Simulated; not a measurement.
The system is W wire along [111], 13 atoms a period.

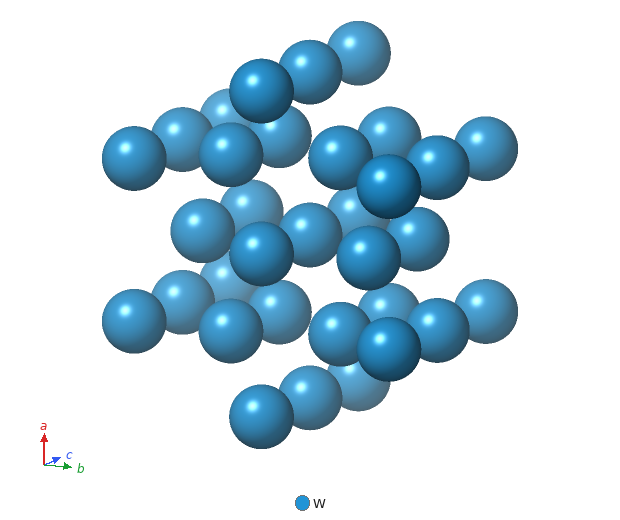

The structure (tungsten blue). 1×1×2 cells are drawn. Some periodic images of atoms are drawn too.

The cell holds 13 atoms: 13 W. Its edges and angles: a = 15.766 Å, b = 14.565 Å, c = 2.664 Å, α = 90.0°, β = 90.0°, γ = 90.0°. Vacuum lies along a and b. The structure's axis is c.

```xyz
13
Lattice="15.7660 0.0000 0.0000 0.0000 14.5650 0.0000 0.0000 0.0000 2.6635" Properties=species:S:1:pos:R:3
W     3.5848    7.2825    0.0000
W     5.7352   11.0037    0.0026
W     7.8830    7.2825    0.0000
W    10.0308   11.0037    0.0026
W     5.5566    5.9400    0.8413
W     7.8830    9.9663    0.8448
W    10.2094    5.9400    0.8413
W     5.5566    8.6250    1.8222
W     7.8830    4.5987    1.8187
W    10.2094    8.6250    1.8222
W     5.7352    3.5613    2.6609
W    10.0308    3.5613    2.6609
W    12.1812    7.2825    0.0000
```

Level of theory: DFT PBE, plane waves, PAW; bands of a perfect wire; PAW set soft_1. Settings: cutoff 420 eV, 1×1×31 k-mesh, Fermi-Dirac occupations, smearing width 0.05 eV, PAW set soft 1. Spin-orbit coupling is left out.

**Question.** What does the calculation give for the electronic bands?

An even count of 182 valence electrons could fill 91 bands, but bands overlap in energy here, so the system is a metal. Of the bands kept, 10 cross the Fermi level on this path.

Electronic bands along the path, in eV, zero at the Fermi level; # counts the bands kept:

| point | #34 | #35 | #36 | #37 | #38 | #39 | #40 | #41 |
| --- | --- | --- | --- | --- | --- | --- | --- | --- |
| Γ | -1.32 | -0.95 | -0.94 | -0.65 | 0.13 | 0.40 | 0.46 | 0.51 |
| Z | -0.23 | -0.23 | 0.40 | 0.40 | 0.67 | 0.75 | 0.85 | 1.17 |

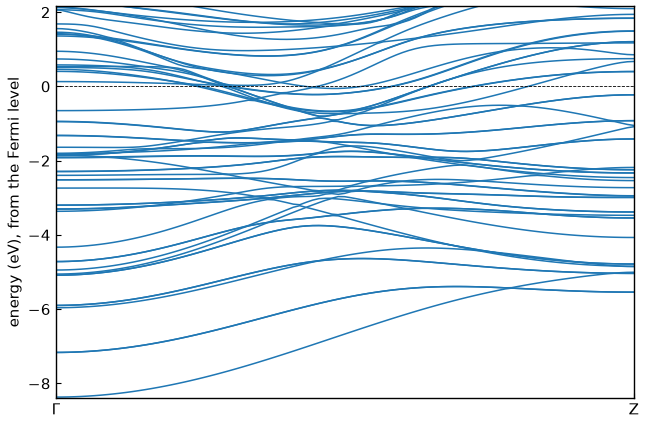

Electronic bands along the path.

The run (SCF, bands and DOS, PBE, W, 13 atoms, k-mesh 1×1×31, cutoff 420 eV) took 50 s on 4 threads of Intel Xeon Platinum 8559C (Emerald Rapids), shared host.

[Logs are printed without paths, hosts, clocks, repeated set-up lines and the standing remarks that a program may print on its own settings, such as how far it seeks lower states.]

[Hosts, paths, dates, database ids (printed as entryN), source tags and the programs' standing remarks are cut or masked in the printed files.]
